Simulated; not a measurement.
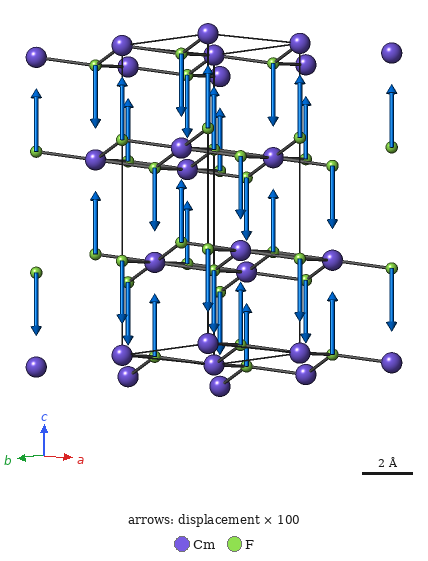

This is a relaxation of a crystal of CmF2 (built on the CdCl2 type) (coarse preliminary run). The starting structure is drawn; blue arrows show the displacements (the part carried along by the change of the cell is left out), 100 times their true length.

The picture is a ball-and-stick view of the conventional cell (3 times the calculation's cell), repeated 2 × 2 × 1 with one cell outlined, seen from a free direction. Lengths and directions refer to the drawn axes.

Case: volume 21.572 Å^3/atom.

Level of theory: DFT PBE+U, scalar-relativistic, plane waves, PAW.

The input:
```yaml
crystal:
  lattice:
    - [2.087302539, 1.2051046829, 4.2879212971]
    - [-2.087302539, 1.2051046829, 4.2879212971]
    - [0.0, -2.4102093654, 4.2879212972]
  atoms:
    - { symbol: Cm, position: [0.0, 0.0, 0.0], spin: 7.25 }
    - { symbol: F, position: [0.3044143301, 0.3044143301, 0.3044143301] }
    - { symbol: F, position: [0.6955856699, 0.6955856699, 0.6955856699] }
basis:
  ecutwfc: 420
  ecutrho_ratio: 4
kpoints:
  mp_grid: { grid: [6, 6, 6] }
hamiltonian:
  xc: pbe
  hubbard:
    sites:
      - { species: Cm, l: f, u_eff: 4.0, starting_ns: start.occupation_matrices }
    ns_hold: { iters: 6 }
scf:
  occupations: { method: gaussian, width: 0.05 }
  lower_state_search: "off"
output:
  forces: true
  stress: true
  eigenvalues: true
  populations: true
magnetization:
  spin_polarized: true
relax:
  f_tol: 0.01
  max_steps: 40
  cell: { stress_tol: 0.1, fix: [volume] }
```

Which element moves most?

Fluorine: up to 0.026 Å, against 0.000 Å for curium.

What did the optimiser do to the structure, and how much energy did it gain?

The largest moves relative to the cell, 0.026 Å, are those of F2 and F3. F2 goes along −c. Cm stays in place. The drawn cell changes at constant volume: a = b 4.175 → 4.145 Å (−0.7 %), c 12.864 → 13.045 Å (+1.4 %). Among the contacts that change: Cm1–F2 2.439 → 2.427 Å. The space group stays R-3m (No. 166). The energy falls by 1.3 meV per atom in 3 accepted moves (4 points after the start). The largest force component goes from 0.014 to 0.0013 eV/Å. The pressure goes from −0.68 to 0.09 GPa. The SCF was repeated once at an unchanged geometry on a basis and grid sized afresh for the cell, which shifted the energy by 0.1 meV per atom at most. The run may lie on a higher electronic state than the lowest, so the end point isn't shown to be the ground-state structure.

Cost: the PBE+U fixed-volume relaxation behind this (3 atoms in its input) needed 49 s of wall time on 2 threads (processor not recorded). The program was a development build.
